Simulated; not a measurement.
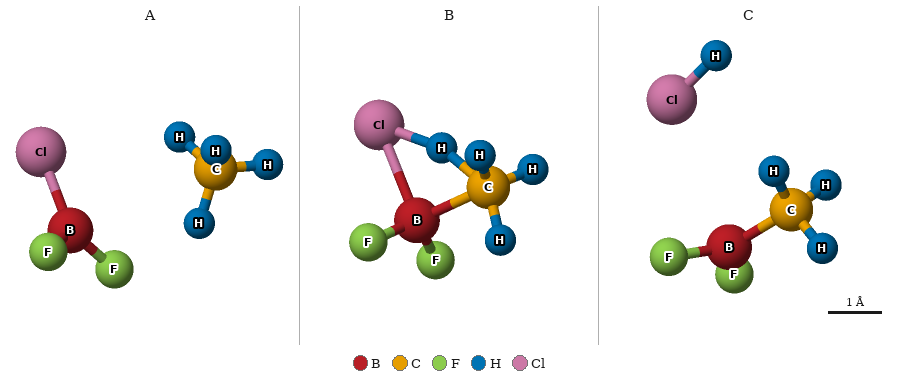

Three geometries of CH₄BClF₂: a saddle point and the two relaxed ends that it joins, in shuffled order. A ball-and-stick model, seen at a tilt. Sticks join atoms that are closer than about 1.2 times the sum of their covalent radii (a little more with hydrogen).

Stationary points at PBE0-D4/def2-TZVP, single-point energies with CCSD(T)/CBS (def2-TZVPP where no basis is named). The energies are electronic, without zero-point or thermal terms, and both ends are the relaxed geometries reached downhill from the saddle, with any fragments still in contact. CCSD(T)/CBS stands for a frozen-core estimate: MP2 correlation extrapolated from def2-TZVPP and def2-QZVPP, CCSD(T) minus MP2 from the smaller set.

**Identify the saddle point and describe the reaction.**

Frame B is the saddle point. Counted by bonded pieces, C holds CH₃BF₂ + HCl and A holds BClF₂ + CH₄. From C over the saddle to A, bonds form: B–Cl (3.30 → 2.14 → 1.74 Å), C–H (3.63 → 1.39 → 1.09 Å). Bonds break: B–C (1.56 → 1.72 → 3.47 Å), Cl–H (1.28 → 1.57 → 3.22 Å). The saddle has one imaginary mode, 1027i cm⁻¹. The end C keeps a soft imaginary mode of 57i cm⁻¹, so it isn't quite a minimum. The end A keeps a soft imaginary mode of 55i cm⁻¹, so it isn't quite a minimum. With CCSD(T)/CBS the barrier is 36.1 kcal/mol from C and 51.2 kcal/mol from A, and A lies 15.1 kcal/mol below C.

Run times: 3 of the runs behind this (PBE0-D4/def2-TZVP vibrational analysis; inputs of 9 atoms) needed 1.8 to 2.1 min of wall time each, on 4 threads of Intel Xeon at 2.7 GHz. Launch command: `dft run in.yaml --threads 4 --pin off --events-out ev --progress --plain --max-ram 9574MiB`. The hosts were shared with other jobs. The program was a development build.
